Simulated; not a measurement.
Ti (P6_3/mmc, No. 194): the geometry relaxed with DFT, revPBE, plane waves (420 eV) with PAW, scalar-relativistic; the starting structure was generated, so it need not be a known form of this composition.

```yaml
crystal:
  lattice:
    - [2.95485, 0.00000, 0.00000]
    - [-1.47743, 2.55898, 0.00000]
    - [0.00000, 0.00000, 9.45560]
  atoms:
    - { symbol: Ti, position: [0.00000, 0.00000, 0.00000] }
    - { symbol: Ti, position: [0.00000, 0.00000, 0.50000] }
    - { symbol: Ti, position: [0.33333, 0.66667, 0.25000] }
    - { symbol: Ti, position: [0.66667, 0.33333, 0.75000] }
```

What will a dark-field STEM-like image along [201] show? The image is simulated as a sum over atoms of Z^1.7, blurred by a 0.50 Å probe (no channelling).

The columns repeat on a centred rectangular net of 2.51 × 5.12 Å (plane group c2mm). The brightest columns hold 2 Ti per repeat; in falling brightness follow 1 Ti (about 50 %). Brightness is counted from the darkest point of the image. The closest visible columns (Ti and Ti) are 0.85 Å apart in projection. Along the beam the structure repeats every 11.15 Å (by the cell; the image doesn't show it).

| column | atoms along the beam per repeat | peak brightness |
| --- | --- | --- |
| Ti | 2 Ti | 100 % |
| Ti | 1 Ti | 50 % |

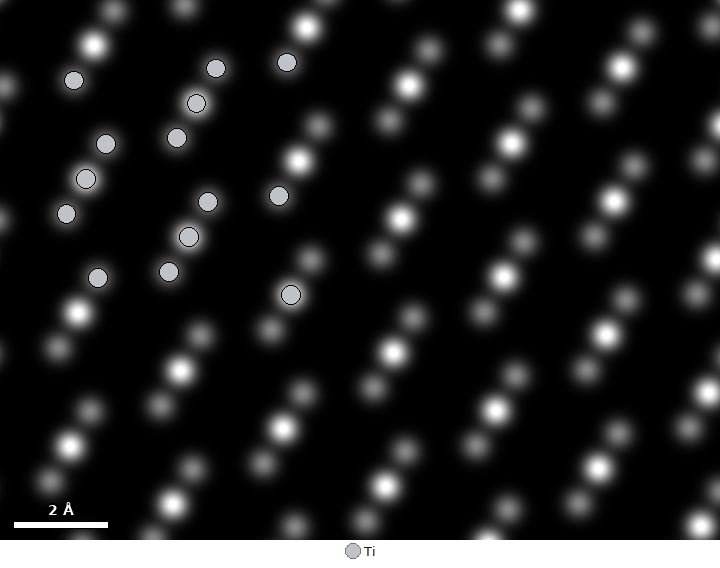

The simulated image, with the columns of the model marked in one corner.

The revPBE relaxation behind this (4 atoms in its input) needed 13 s on 2 threads of Arm Neoverse V2. The host was shared, and the program was a development build.
